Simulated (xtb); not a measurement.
**GFN2-xTB run of C4H5N (SMILES C=CCC#N)**

What is the vertical singlet–triplet gap of C4H5N at GFN2-xTB? 

The calculation is run with xtb 6.7.1.

3 further runs of the same task are left out: 1 that didn't finish, 2 set aside as unsound or not needed.

**1. Starting point**

C4H5N has 10 atoms, charge 0, and is taken as a singlet. As SMILES, `C=CCC#N`. Geometry: relaxed at PBE0-D4/def2-TZVP. This is one conformer, not always the lowest.

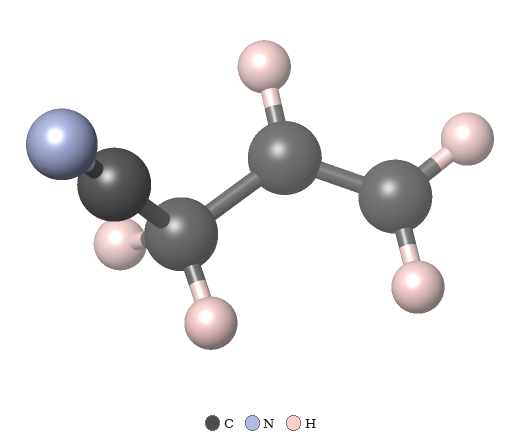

The structure, seen from a chosen angle (carbon dark grey, nitrogen light blue, hydrogen pink).

**2. Energy and forces at GFN2-xTB**

Input file geom.xyz:

```xyz
10

C     -1.07180000    -0.73110000     1.06230000
C     -0.20340000     0.17800000     0.65190000
C      0.77390000    -0.05140000    -0.46500000
C      0.65110000     0.94610000    -1.51990000
N      0.54810000     1.74250000    -2.34210000
H     -1.13880000    -1.70800000     0.59420000
H     -1.75020000    -0.53050000     1.88270000
H     -0.16080000     1.15340000     1.12770000
H      0.63310000    -1.04360000    -0.90180000
H      1.80190000    -0.00680000    -0.08700000
```

On the command line:

```sh
xtb geom.xyz --grad --gfn 2 --json > out.txt 2> xtb.err
```

Standard output:

```text
* xtb version 6.7.1
[...]
          :  # basis functions                  25          :
[...]
          :  # electrons                        26          :
[...]
          :  Hamiltonian                  GFN2-xTB          :
[...]
          :  net charge                          0          :
          :  unpaired electrons                  0          :
[...]
   *** convergence criteria satisfied after 11 iterations ***
[...]
         ::                     SUMMARY                     ::
         :::::::::::::::::::::::::::::::::::::::::::::::::::::
         :: total energy             -13.955789729808 Eh    ::
         :: gradient norm              0.022387085971 Eh/a0 ::
         :: HOMO-LUMO gap              5.138838917101 eV    ::
         ::.................................................::
         :: SCC energy               -14.229133464330 Eh    ::
         :: -> isotropic ES            0.009667756006 Eh    ::
         :: -> anisotropic ES          0.002305430633 Eh    ::
         :: -> anisotropic XC          0.023752207093 Eh    ::
         :: -> dispersion             -0.004849833552 Eh    ::
         :: repulsion energy           0.273343734522 Eh    ::
         :: add. restraining           0.000000000000 Eh    ::
         :: total charge              -0.000000000000 e     ::
         :::::::::::::::::::::::::::::::::::::::::::::::::::::
[...]
        13        2.0000           -0.4184397             -11.3863 (HOMO)
        14                         -0.2295909              -6.2475 (LUMO)
[...]
     #   Z          covCN         q      C6AA      α(0)
     1   6          2.836    -0.088    30.204     9.006
     2   6          2.890    -0.019    28.489     8.751
     3   6          3.808    -0.051    21.485     6.598
     4   6          1.897     0.115    28.267     8.587
     5   7          0.911    -0.234    26.134     7.394
     6   1          0.925     0.043     2.407     2.426
     7   1          0.925     0.046     2.374     2.410
     8   1          0.925     0.042     2.426     2.436
     9   1          0.924     0.072     2.059     2.244
    10   1          0.924     0.075     2.035     2.231
[...]
     #   Z sym  total        # sym  WBO       # sym  WBO       # sym  WBO
 ---------------------------------------------------------------------------
     1   6      3.991 --     2      1.982     7      0.975     6      0.974
     2   6      3.989 --     1      1.982     3      0.998     8      0.967
     3   6      3.996 --     4      1.037     2      0.998     9      0.943
                            10      0.930
     4   6      3.942 --     5      2.854     3      1.037
     5   7      3.010 --     4      2.854
     6   1      0.998 --     1      0.974
     7   1      0.996 --     1      0.975
     8   1      0.998 --     2      0.967
     9   1      0.995 --     3      0.943
    10   1      0.994 --     3      0.930
 ---------------------------------------------------------------------------
[...]
molecular dipole:
                 x           y           z       tot (Debye)
 q only:        0.095      -0.683       0.713
   full:        0.166      -1.012       1.043       3.718
molecular quadrupole (traceless):
[...]
          | TOTAL ENERGY              -13.955789729808 Eh   |
          | GRADIENT NORM               0.022387085971 Eh/α |
          | HOMO-LUMO GAP               5.138838917101 eV   |
           -------------------------------------------------
[...]
```

Standard error:

```text
normal termination of xtb
```

It took 0.026 s on 1 thread of Arm Neoverse V1, shared host.

**3. The triplet: a single-point energy at GFN2-xTB**

Input file input.xyz:

```xyz
10
C4H5N
C     -1.071800    -0.731100     1.062300
C     -0.203400     0.178000     0.651900
C      0.773900    -0.051400    -0.465000
C      0.651100     0.946100    -1.519900
N      0.548100     1.742500    -2.342100
H     -1.138800    -1.708000     0.594200
H     -1.750200    -0.530500     1.882700
H     -0.160800     1.153400     1.127700
H      0.633100    -1.043600    -0.901800
H      1.801900    -0.006800    -0.087000
```

On the command line:

```sh
xtb input.xyz -u 2 --sp --cma > out.txt 2> xtb.err
```

Standard output, shortened:

```text
* xtb version 6.7.1
[...]
          :  # basis functions                  25          :
[...]
          :  # electrons                        26          :
[...]
          :  Hamiltonian                  GFN2-xTB          :
[...]
          :  net charge                          0          :
          :  unpaired electrons                  2          :
[...]
   *** convergence criteria satisfied after 17 iterations ***
[...]
         ::                     SUMMARY                     ::
         :::::::::::::::::::::::::::::::::::::::::::::::::::::
         :: total energy             -13.764222602093 Eh    ::
         :: gradient norm              0.253089535144 Eh/a0 ::
         :: HOMO-LUMO gap              0.563031038178 eV    ::
         ::.................................................::
         :: SCC energy               -14.037566336615 Eh    ::
         :: -> isotropic ES            0.009109051647 Eh    ::
         :: -> anisotropic ES          0.002084182551 Eh    ::
         :: -> anisotropic XC          0.018051435368 Eh    ::
         :: -> dispersion             -0.004846771326 Eh    ::
         :: repulsion energy           0.273343734522 Eh    ::
         :: add. restraining           0.000000000000 Eh    ::
         :: total charge              -0.000000000013 e     ::
         :::::::::::::::::::::::::::::::::::::::::::::::::::::
[...]
        14        1.0000           -0.2259855              -6.1494 (HOMO)
        15        0.0000           -0.2052945              -5.5863 (LUMO)
[...]
molecular dipole:
                 x           y           z       tot (Debye)
 q only:        0.808      -0.484      -0.043
   full:        1.135      -0.611      -0.062       3.280
molecular quadrupole (traceless):
[...]
          | TOTAL ENERGY              -13.764222602093 Eh   |
          | GRADIENT NORM               0.253089535144 Eh/α |
          | HOMO-LUMO GAP               0.563031038178 eV   |
           -------------------------------------------------
[...]
```

Standard error:

```text
normal termination of xtb
```

It took 0.026 s on 1 thread of Arm Neoverse V1, shared host.

**4. Summary of results**

At GFN2-xTB:

```
                                        quantity          value
                           singlet: total energy   -13.95579 Eh
                          singlet: dipole moment         3.72 D
                            singlet: HOMO energy      -11.39 eV
                            singlet: LUMO energy       -6.25 eV
                          singlet: HOMO–LUMO gap        5.14 eV
                      singlet: dispersion energy  -12.73 kJ/mol
               singlet: largest force on an atom     0.900 eV/Å
         singlet: mean polarisability (D4 model)     52.1 bohr³
                           triplet: total energy   -13.76422 Eh
                          triplet: dipole moment         3.28 D
            triplet: HOMO energy (partly filled)       -6.15 eV
                            triplet: LUMO energy       -5.59 eV
                      triplet: dispersion energy  -12.73 kJ/mol
         triplet: mean polarisability (D4 model)     52.1 bohr³
vertical energy of the triplet above the singlet       5.213 eV
```

The method runs without spin polarisation, so open shells lack the exchange term that lowers high spin: such gaps come out too high and can have the wrong sign. The largest force (singlet) is 0.90 eV/Å: the shape isn't a stationary point for this species at this level. At this shape the triplet lies 5.21 eV (503 kJ/mol) above the singlet. Mulliken charges (singlet) run from -0.23 on N5 to +0.12 on C4. Mulliken charges (triplet) run from -0.22 on N5 to +0.10 on C4.
